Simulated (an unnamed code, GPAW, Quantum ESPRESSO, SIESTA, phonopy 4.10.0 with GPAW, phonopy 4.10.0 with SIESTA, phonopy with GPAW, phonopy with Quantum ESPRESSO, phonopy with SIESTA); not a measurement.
# AgBiS3 (Pm-3m): frozen phonons in the unit cell, part 2 of 2

Wanted: relaxed cell and Γ modes of AgBiS3 (Pm-3m), from more than one program.

Quantum ESPRESSO 7.5; DFT LDA, scalar-relativistic, plane waves, JTH PAW pseudopotentials (first level; the others are named where they enter).

So far, highest optical zone-centre mode (no LO-TO term) (cm⁻¹): step 5 (force constants by phonopy, Quantum ESPRESSO LDA (own cell)) 308.

The structure was built from a prototype and need not be the compound's stable phase.

## Step 7: Displaced cells, SIESTA LDA SZP (own cell)

Level of this step: DFT LDA, numerical atomic orbitals (SZP), PseudoDojo norm-conserving pseudopotentials converted to PSML (SIESTA).

File forces.py:

```python
import os
import numpy as np
from ase.io import read, write
from ase.units import Rydberg
from ase.calculators.siesta import Siesta
from ase.calculators.siesta.parameters import Species
from glob import glob

def calculator(label):
    return Siesta(label='siesta', directory=label, command='mpirun -n 4 siesta < PREFIX.fdf > PREFIX.out', xc='PW92', basis_set='SZP',
                  energy_shift=0.002 * Rydberg, mesh_cutoff=800 * Rydberg, spin='non-polarized', pseudo_path=os.path.abspath('pseudo'), symlink_pseudos=True,
                  species=[Species(symbol=e, basis_set='SZP', pseudopotential=e + '.psml') for e in ['Ag', 'Bi', 'S']],
                  fdf_arguments={'kgrid.MonkhorstPack': ['8 0 0 0.0', '0 8 0 0.0', '0 0 8 0.0'], 'SCF.DM.Tolerance': 1e-6, 'MaxSCFIterations': 200, 'SCF.MustConverge': True,
                                 'ElectronicTemperature': '0.1 eV', 'SCF.Mixer.Weight': 0.2, 'SCF.Mixer.History': 8, 'Diag.ParallelOverK': True,
                                 'Grid.CellSampling': ['0.5 0.5 0.0', '0.5 0.0 0.5', '0.0 0.5 0.5']})

forces = []
for name in sorted(glob('POSCAR-*')):
    atoms = read(name, format='vasp')
    atoms.calc = calculator(name.replace('POSCAR', 'disp'))
    forces.append(atoms.get_forces())
    print(name, 'energy', round(atoms.get_potential_energy(), 6), 'eV  largest force', round(float(abs(forces[-1]).max()), 5), 'eV/A', flush=True)
np.save('forces.npy', np.array(forces))
```

File POSCAR:

```
Ag Bi S 
 1.0000000000000000
     5.2199599999999977    0.0000000000000000    0.0000000000000000
     0.0000000000000000    5.2199599999999977    0.0000000000000000
     0.0000000000000000    0.0000000000000000    5.2199599999999977
 Ag  Bi  S  
   1   1   3
Direct
  0.0000000000000000  0.0000000000000000  0.0000000000000000
  0.5000000000000000  0.5000000000000000  0.5000000000000000
  0.5000000000000000  0.5000000000000000  0.0000000000000000
  0.5000000000000000  0.0000000000000000  0.5000000000000000
  0.0000000000000000  0.5000000000000000  0.5000000000000000
```

File displace.py:

```python
import phonopy
from phonopy.interface.calculator import read_crystal_structure, write_supercells_with_displacements

cell, info = read_crystal_structure('POSCAR', interface_mode='vasp')
ph = phonopy.Phonopy(cell, supercell_matrix=[1, 1, 1], primitive_matrix='P')
ph.generate_displacements(distance=0.01)
write_supercells_with_displacements('vasp', ph.supercell, ph.supercells_with_displacements)
ph.save('phonopy_disp.yaml')
print(len(ph.supercells_with_displacements), 'displaced supercells of', len(ph.supercell), 'atoms')
```

Run with:

```console
> python displace.py
> python forces.py
```

Output:

```text
POSCAR-001 energy -7342.644985 eV  largest force 0.01615 eV/A
POSCAR-002 energy -7342.644627 eV  largest force 0.08398 eV/A
POSCAR-003 energy -7342.644738 eV  largest force 0.06472 eV/A
```

Hardware: 4 MPI ranks of Arm Neoverse V2, shared host.

Worked out from the results:

- net force left over, by displaced cell: 4.00e-5, 3.20e-4, 1.20e-4 eV/Å

The largest force components lie between 0.016 and 0.084 eV/Å.

## Step 8: Force constants by phonopy, SIESTA LDA SZP (own cell)

File phonons.py:

```python
import numpy as np
import phonopy

ph = phonopy.load('phonopy_disp.yaml', produce_fc=False, is_nac=False)
f = np.load('forces.npy')
ph.forces = f - f.mean(axis=1, keepdims=True)
ph.produce_force_constants()
ph.symmetrize_force_constants()
ph.run_qpoints([[0, 0, 0]])
print('THz', np.round(ph.qpoints.frequencies[0], 3))
ph.set_irreps([0, 0, 0], degeneracy_tolerance=0.05)
ph.show_irreps()
```

Run with:

```console
> python phonons.py
```

Output:

```text
THz [-4.442 -4.442 -4.442 -4.261 -4.261 -4.261 -1.636 -1.636 -1.636 -0.
  0.     0.     8.874  8.874  8.874]

-------------------------------
  Irreducible representations
-------------------------------
q-point: [0. 0. 0.]
Point group: m-3m
Point group at q-point: m-3m

Original rotation matrices:

     1         2         3         4         5         6
 --------  --------  --------  --------  --------  --------
  1  0  0  -1  0  0   0 -1  0   0  1  0  -1  0  0   1  0  0
  0  1  0   0 -1  0   1  0  0  -1  0  0   0 -1  0   0  1  0
  0  0  1   0  0 -1   0  0  1   0  0 -1   0  0  1   0  0 -1

     7         8         9        10        11        12
 --------  --------  --------  --------  --------  --------
  0  1  0   0 -1  0   1  0  0  -1  0  0   0 -1  0   0  1  0
 -1  0  0   1  0  0   0 -1  0   0  1  0  -1  0  0   1  0  0
  0  0  1   0  0 -1   0  0 -1   0  0  1   0  0 -1   0  0  1

    13        14        15        16        17        18
 --------  --------  --------  --------  --------  --------
 -1  0  0   1  0  0   0  1  0   0 -1  0   0  0  1   0  0 -1
  0  1  0   0 -1  0   1  0  0  -1  0  0   1  0  0  -1  0  0
  0  0 -1   0  0  1   0  0 -1   0  0  1   0  1  0   0 -1  0

    19        20        21        22        23        24
 --------  --------  --------  --------  --------  --------
  0  0  1   0  0 -1   0  0  1   0  0 -1   0  0  1   0  0 -1
  0 -1  0   0  1  0  -1  0  0   1  0  0   0  1  0   0 -1  0
  1  0  0  -1  0  0   0 -1  0   0  1  0  -1  0  0   1  0  0

    25        26        27        28        29        30
 --------  --------  --------  --------  --------  --------
  0  0 -1   0  0  1   0  0 -1   0  0  1   0  0 -1   0  0  1
  1  0  0  -1  0  0   0 -1  0   0  1  0  -1  0  0   1  0  0
  0 -1  0   0  1  0  -1  0  0   1  0  0   0  1  0   0 -1  0

    31        32        33        34        35        36
 --------  --------  --------  --------  --------  --------
  0  0 -1   0  0  1   0  1  0   0 -1  0   1  0  0  -1  0  0
[...]
37        38        39        40        41        42
 --------  --------  --------  --------  --------  --------
[...]
43        44        45        46        47        48
 --------  --------  --------  --------  --------  --------
[...]
Transformation matrix:

 1.000  0.000  0.000
 0.000  1.000  0.000
 0.000  0.000  1.000

Rotation matrices after transformation matrix:

     E         i        C4        S4       C4^2       sgh
 --------  --------  --------  --------  --------  --------
[...]
C4        S4       C4^2       sgh       C2        sgd
 --------  --------  --------  --------  --------  --------
[...]
C4^2       sgh       C2        sgd       C3        S6
 --------  --------  --------  --------  --------  --------
[...]
C2        sgd       C3        S6        C4        S4
 --------  --------  --------  --------  --------  --------
[...]
C3        S6        C2        sgd       C3        S6
 --------  --------  --------  --------  --------  --------
[...]
C4        S4        C3        S6        C4        S4
 --------  --------  --------  --------  --------  --------
[...]
0  1  0   0 -1  0   0  0  1   0  0 -1   0  0  1   0  0 -1
  1  0  0  -1  0  0   1  0  0  -1  0  0   0 -1  0   0  1  0

    C3        S6        C2        sgd       C3        S6
 --------  --------  --------  --------  --------  --------
  0 -1  0   0  1  0  -1  0  0   1  0  0   0 -1  0   0  1  0
  0  0  1   0  0 -1   0  0  1   0  0 -1   0  0 -1   0  0  1
 -1  0  0   1  0  0   0  1  0   0 -1  0   1  0  0  -1  0  0

    C2        sgd       C3        S6        C4        S4
 --------  --------  --------  --------  --------  --------
 -1  0  0   1  0  0   0  1  0   0 -1  0   1  0  0  -1  0  0
  0  0 -1   0  0  1   0  0 -1   0  0  1   0  0 -1   0  0  1
  0 -1  0   0  1  0  -1  0  0   1  0  0   0  1  0   0 -1  0

Character table:

  1 (  -4.442): T1u
    ( 3,   0.0) ( 3, 180.0) ( 1,   0.0) ( 1, 180.0) ( 1, 180.0) ( 1,   0.0)
    ( 1,   0.0) ( 1, 180.0) ( 1, 180.0) ( 1,   0.0) ( 1, 180.0) ( 1,   0.0)
    ( 1, 180.0) ( 1,   0.0) ( 1, 180.0) ( 1,   0.0) ( 0,   0.0) ( 0,   0.0)
    ( 1, 180.0) ( 1,   0.0) ( 0,   0.0) ( 0,   0.0) ( 1,   0.0) ( 1, 180.0)
    ( 0,   0.0) ( 0,   0.0) ( 1, 180.0) ( 1,   0.0) ( 0,   0.0) ( 0,   0.0)
    ( 1,   0.0) ( 1, 180.0) ( 0,   0.0) ( 0,   0.0) ( 1,   0.0) ( 1, 180.0)
    ( 0,   0.0) ( 0,   0.0) ( 1, 180.0) ( 1,   0.0) ( 0,   0.0) ( 0,   0.0)
    ( 1, 180.0) ( 1,   0.0) ( 0,   0.0) ( 0,   0.0) ( 1,   0.0) ( 1, 180.0)

  4 (  -4.261): T2u
    ( 3,   0.0) ( 3, 180.0) ( 1, 180.0) ( 1,   0.0) ( 1, 180.0) ( 1,   0.0)
    ( 1, 180.0) ( 1,   0.0) ( 1, 180.0) ( 1,   0.0) ( 1,   0.0) ( 1, 180.0)
    ( 1, 180.0) ( 1,   0.0) ( 1,   0.0) ( 1, 180.0) ( 0,   0.0) ( 0,   0.0)
    ( 1,   0.0) ( 1, 180.0) ( 0,   0.0) ( 0,   0.0) ( 1, 180.0) ( 1,   0.0)
    ( 0,   0.0) ( 0,   0.0) ( 1,   0.0) ( 1, 180.0) ( 0,   0.0) ( 0,   0.0)
    ( 1, 180.0) ( 1,   0.0) ( 0,   0.0) ( 0,   0.0) ( 1, 180.0) ( 1,   0.0)
    ( 0,   0.0) ( 0,   0.0) ( 1,   0.0) ( 1, 180.0) ( 0,   0.0) ( 0,   0.0)
    ( 1,   0.0) ( 1, 180.0) ( 0,   0.0) ( 0,   0.0) ( 1, 180.0) ( 1,   0.0)

  7 (  -1.636): T1u
[...]
10 (  -0.000): T1u
[...]
13 (   8.874): T1u
    ( 3,   0.0) ( 3, 180.0) ( 1,   0.0) ( 1, 180.0) ( 1, 180.0) ( 1,   0.0)
    ( 1,   0.0) ( 1, 180.0) ( 1, 180.0) ( 1,   0.0) ( 1, 180.0) ( 1,   0.0)
    ( 1, 180.0) ( 1,   0.0) ( 1, 180.0) ( 1,   0.0) ( 0,   0.0) ( 0,   0.0)
    ( 1, 180.0) ( 1,   0.0) ( 0,   0.0) ( 0,   0.0) ( 1,   0.0) ( 1, 180.0)
    ( 0,   0.0) ( 0,   0.0) ( 1, 180.0) ( 1,   0.0) ( 0,   0.0) ( 0,   0.0)
    ( 1,   0.0) ( 1, 180.0) ( 0,   0.0) ( 0,   0.0) ( 1,   0.0) ( 1, 180.0)
    ( 0,   0.0) ( 0,   0.0) ( 1, 180.0) ( 1,   0.0) ( 0,   0.0) ( 0,   0.0)
    ( 1, 180.0) ( 1,   0.0) ( 0,   0.0) ( 0,   0.0) ( 1,   0.0) ( 1, 180.0)
```

Numbers from this step:

```
highest optical zone-centre mode (no LO-TO term) : 296 cm⁻¹
lowest optical zone-centre mode                  : -148.2 cm⁻¹
```

No LO-TO term; unit eigenvectors of the mass-weighted matrix. Modes at Γ, with each element's share of the kinetic energy (negative means imaginary):

```tsv
mode	frequency (cm⁻¹)	symmetry	Ag %	Bi %	S %
1	-148.2	T1u	10	7	83
2	-148.2	T1u	10	7	83
3	-148.2	T1u	10	7	83
4	-142.1	T2u	0	0	100
5	-142.1	T2u	0	0	100
6	-142.1	T2u	0	0	100
7	-54.6	T1u	64	32	4
8	-54.6	T1u	64	32	4
9	-54.6	T1u	64	32	4
10	0.0	T1u	26	51	23
11	0.0	T1u	26	51	23
12	0.0	T1u	26	51	23
13	296.0	T1u	0	11	89
14	296.0	T1u	0	11	89
15	296.0	T1u	0	11	89
```

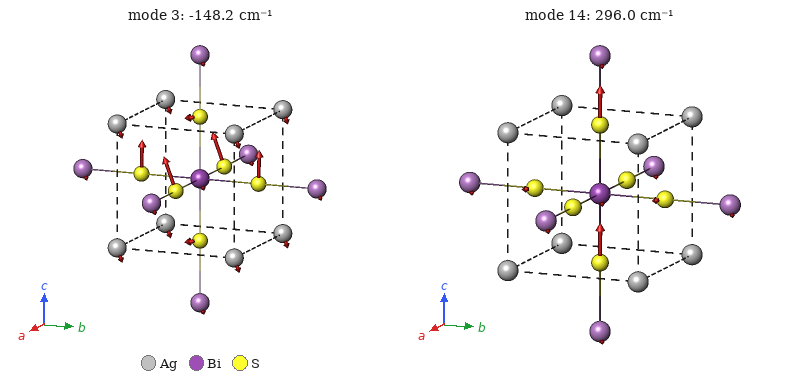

Displacement patterns of modes 3 and 14 at Γ; arrows are exaggerated. Some periodic images of atoms are drawn too.

The highest optical mode goes from 308 cm⁻¹ in the first level to 296 cm⁻¹, in a cell 9.1 % larger, which alone would push it that way.

## Step 9: Side by side: Quantum ESPRESSO LDA JTH PAW 40 (own cell) and SIESTA LDA SZP (own cell)

Both runs label their modes, so like is set beside like.

Numbers from this step:

```yaml
root_mean_square_difference: 12.91 cm⁻¹
largest_difference: 16.04 cm⁻¹
```

Optical modes, paired by symmetry label. Frequencies side by side, by row:

```tsv
q (reciprocal lattice)	mode	Quantum ESPRESSO LDA JTH PAW 40 (own cell) (cm⁻¹)	SIESTA LDA SZP (own cell) (cm⁻¹)
0 0 0	1	-133.2	-148.2
0 0 0	2	-133.2	-148.2
0 0 0	3	-133.2	-148.2
0 0 0	4	-126.1	-142.1
0 0 0	5	-126.1	-142.1
0 0 0	6	-126.1	-142.1
0 0 0	7	-47.81	-54.58
0 0 0	8	-47.81	-54.58
0 0 0	9	-47.81	-54.58
0 0 0	13	307.8	296
0 0 0	14	307.8	296
0 0 0	15	307.8	296
```

The largest difference on the solved modes is 16.0 cm⁻¹, 5.2 % of the first level's highest frequency, on a mode that goes from 126i to 142i cm⁻¹.

## Step 10: Displaced cells, GPAW LDA dzp

Atomic orbitals (dzp) on a grid make a smaller and less complete basis than plane waves.

This step: DFT LDA, scalar-relativistic, numerical atomic orbitals (dzp), GPAW PAW setups (GPAW 26.7.0).

File forces.py:

```python
import os
import numpy as np
from ase.io import read, write
from gpaw import GPAW, FermiDirac
from glob import glob
from ase.parallel import parprint, world

def calculator(label):
    return GPAW(mode='lcao', basis='dzp', h=0.14, xc='LDA', kpts={'size': (8, 8, 8), 'gamma': True},
                occupations=FermiDirac(0.1), convergence={'density': 1e-7}, maxiter=200, txt=label + '.txt')

forces = []
for name in sorted(glob('POSCAR-*')):
    atoms = read(name, format='vasp')
    atoms.calc = calculator(name.replace('POSCAR', 'disp'))
    forces.append(atoms.get_forces())
    parprint(name, 'energy', round(atoms.get_potential_energy(), 6), 'eV  largest force', round(float(abs(forces[-1]).max()), 5), 'eV/A', flush=True)
if world.rank == 0:
    np.save('forces.npy', np.array(forces))
```

File POSCAR:

```
Ag Bi S 
 1.0000000000000000
     5.0699357000000012    0.0000000000000000    0.0000000000000000
     0.0000000000000000    5.0699357000000012    0.0000000000000000
     0.0000000000000000    0.0000000000000000    5.0699357000000012
 Ag  Bi  S  
   1   1   3
Direct
  0.0000000000000000  0.0000000000000000  0.0000000000000000
  0.5000000000000000  0.5000000000000000  0.5000000000000000
  0.5000000000000000  0.5000000000000000  0.0000000000000000
  0.5000000000000000  0.0000000000000000  0.5000000000000000
  0.0000000000000000  0.5000000000000000  0.5000000000000000
```

displace.py is that of step 7.

Run with:

```console
> python displace.py
> mpirun -n 4 gpaw python forces.py
```

Output:

```text
POSCAR-001 energy -17.262016 eV  largest force 0.01504 eV/A
POSCAR-002 energy -17.26163 eV  largest force 0.09507 eV/A
POSCAR-003 energy -17.261701 eV  largest force 0.07823 eV/A
```

Numbers from this step:

| Item | Value |
| --- | --- |
| net force left over, by displaced cell | 0.00206, 0.00146, 9.90e-4 eV/Å |

The largest force components lie between 0.015 and 0.095 eV/Å. The forces don't sum to zero: up to 0.0021 eV/Å is left over, a ripple of the grid that the frequencies inherit.

## Step 11: From forces to phonons, GPAW LDA dzp

phonons.py is that of step 8.

Run with:

```console
> python phonons.py
```

Output:

```text
THz [-4.429 -4.429 -4.429 -4.33  -4.33  -4.33  -1.535 -1.535 -1.535 -0.
 -0.     0.     9.713  9.713  9.713]

-------------------------------
  Irreducible representations
-------------------------------
q-point: [0. 0. 0.]
Point group: m-3m
Point group at q-point: m-3m

Original rotation matrices:

     1         2         3         4         5         6
 --------  --------  --------  --------  --------  --------
  1  0  0  -1  0  0   0 -1  0   0  1  0  -1  0  0   1  0  0
  0  1  0   0 -1  0   1  0  0  -1  0  0   0 -1  0   0  1  0
  0  0  1   0  0 -1   0  0  1   0  0 -1   0  0  1   0  0 -1

     7         8         9        10        11        12
 --------  --------  --------  --------  --------  --------
[...]
13        14        15        16        17        18
 --------  --------  --------  --------  --------  --------
[...]
37        38        39        40        41        42
[...]
43        44        45        46        47        48
[...]
Transformation matrix:

 1.000  0.000  0.000
 0.000  1.000  0.000
[...]
C2        sgd       C3        S6        C4        S4
[...]
C3        S6        C2        sgd       C3        S6
[...]
C4        S4        C3        S6        C4        S4
[...]
C3        S6        C2        sgd       C3        S6
 --------  --------  --------  --------  --------  --------
[...]
C2        sgd       C3        S6        C4        S4
 --------  --------  --------  --------  --------  --------
[...]
0  0 -1   0  0  1   0  0 -1   0  0  1   0  0 -1   0  0  1
  0 -1  0   0  1  0  -1  0  0   1  0  0   0  1  0   0 -1  0

Character table:

  1 (  -4.429): T1u
    ( 3,   0.0) ( 3, 180.0) ( 1,   0.0) ( 1, 180.0) ( 1, 180.0) ( 1,   0.0)
    ( 1,   0.0) ( 1, 180.0) ( 1, 180.0) ( 1,   0.0) ( 1, 180.0) ( 1,   0.0)
    ( 1, 180.0) ( 1,   0.0) ( 1, 180.0) ( 1,   0.0) ( 0,   0.0) ( 0,   0.0)
[...]
4 (  -4.330): T2u
[...]
7 (  -1.535): T1u
[...]
10 (  -0.000): T1u
[...]
13 (   9.713): T1u
[...]
( 0,   0.0) ( 0,   0.0) ( 1, 180.0) ( 1,   0.0) ( 0,   0.0) ( 0,   0.0)
    ( 1, 180.0) ( 1,   0.0) ( 0,   0.0) ( 0,   0.0) ( 1,   0.0) ( 1, 180.0)
```

Worked out from the results:

| Property | Result |
| --- | --- |
| highest optical zone-centre mode (no LO-TO term) | 324 cm⁻¹ |
| lowest optical zone-centre mode | -147.7 cm⁻¹ |

No LO-TO term; unit eigenvectors of the mass-weighted matrix. Modes at Γ, with each element's share of the kinetic energy (negative means imaginary):

```tsv
mode	frequency (cm⁻¹)	symmetry	Ag %	Bi %	S %
1	-147.7	T1u	10	7	82
2	-147.7	T1u	10	7	82
3	-147.7	T1u	10	7	82
4	-144.4	T2u	0	0	100
5	-144.4	T2u	0	0	100
6	-144.4	T2u	0	0	100
7	-51.2	T1u	63	32	4
8	-51.2	T1u	63	32	4
9	-51.2	T1u	63	32	4
10	0.0	T1u	26	51	23
11	0.0	T1u	26	51	23
12	0.0	T1u	26	51	23
13	324.0	T1u	0	10	90
14	324.0	T1u	0	10	90
15	324.0	T1u	0	10	90
```

The highest optical mode goes from 308 cm⁻¹ in the first level to 324 cm⁻¹ in the same cell.

## Step 12: The two compared: Quantum ESPRESSO LDA JTH PAW 40 (own cell) and GPAW LDA dzp

Numbers from this step:

* root-mean-square difference: 14.32 cm⁻¹
* largest difference: 18.35 cm⁻¹

Optical modes, paired by symmetry label. Frequencies side by side, by row:

```tsv
q (reciprocal lattice)	mode	Quantum ESPRESSO LDA JTH PAW 40 (own cell) (cm⁻¹)	GPAW LDA dzp (cm⁻¹)
0 0 0	1	-133.2	-147.7
0 0 0	2	-133.2	-147.7
0 0 0	3	-133.2	-147.7
0 0 0	4	-126.1	-144.4
0 0 0	5	-126.1	-144.4
0 0 0	6	-126.1	-144.4
0 0 0	7	-47.81	-51.19
0 0 0	8	-47.81	-51.19
0 0 0	9	-47.81	-51.19
0 0 0	13	307.8	324
0 0 0	14	307.8	324
0 0 0	15	307.8	324
```

The largest difference on the solved modes is 18.4 cm⁻¹, 6.0 % of the first level's highest frequency, on a mode that goes from 126i to 144i cm⁻¹.

## Step 13: The ladder

Results are set side by side.

Optical modes at the zone centre, no LO-TO term. Levels:

```tsv
level	volume (Å³/atom)	highest (cm⁻¹)	median (cm⁻¹)	lowest optical (cm⁻¹)	imaginary modes
Quantum ESPRESSO LDA JTH PAW 40 (own cell)	26.06	307.8	-86.9	-133.2	9
SIESTA LDA SZP (own cell)	28.45	296	-98.3	-148.2	9
GPAW LDA dzp	26.06	324	-97.8	-147.7	9
```

The highest mode spans 296.0 to 324.0 cm⁻¹ over the rows.

## Step 14: Summary of results

```json
{"space group after relaxation": "Pm-3m", "highest and lowest optical mode, Quantum ESPRESSO LDA JTH PAW 40 (own cell)": "308 and -133 cm⁻¹", "highest and lowest optical mode, SIESTA LDA SZP (own cell)": "296 and -148 cm⁻¹", "highest and lowest optical mode, GPAW LDA dzp": "324 and -148 cm⁻¹", "highest optical zone-centre mode (no LO-TO term) (first level)": "307.8 cm⁻¹"}
```

What this shows: With Quantum ESPRESSO LDA the optical modes of AgBiS3 at the zone centre run from 133i to 308 cm⁻¹, so the structure is a saddle point at this level. In the first level's cell, GPAW LDA dzp misses Quantum ESPRESSO LDA JTH PAW 40 by 4.7 % of its highest frequency (root mean square). Each in its own relaxed cell, SIESTA LDA SZP misses Quantum ESPRESSO LDA JTH PAW 40 by 4.2 % of its highest frequency (root mean square). SIESTA LDA SZP (own cell) and GPAW LDA dzp stand 4.6 % apart by the same measure. The cell of SIESTA LDA SZP differs by 9.1 % in volume, so its closeness in frequency holds a cancellation. Imaginary modes count as negative numbers here; near zero a small change of the force constants moves a frequency far, so these shares overstate differences in soft modes and another measure could rank the levels otherwise. The forces of GPAW LDA dzp don't sum to zero, a ripple of the grid, which takes part in the differences above. Every level has imaginary modes at the zone centre, so this structure is a saddle point. These are harmonic frequencies at zero temperature: anharmonic shifts and linewidths and thermal expansion are left out. Spin-orbit coupling is left out, which can matter for the heavy elements here. In a metal the frequencies hang on the k mesh and the smearing, most of all near Kohn anomalies. The unnamed code's run uses PAW files made for PBE under another functional. The structure is a hypothetical one, built on a prototype. The electrons are smeared by 0.1 eV in the forces, which acts like an electron temperature; in a metal or semimetal, modes can move by several per cent with it and with the k mesh.

[Host names and launcher messages were left out of these logs when they were recorded.]

[Logs are printed without paths, hosts, clocks, repeated set-up lines and the standing remarks that a program may print on its own settings, such as how far it seeks lower states.]

[Hosts, paths, dates, database ids (printed as entryN), source tags and the programs' standing remarks are cut or masked in the printed files.]
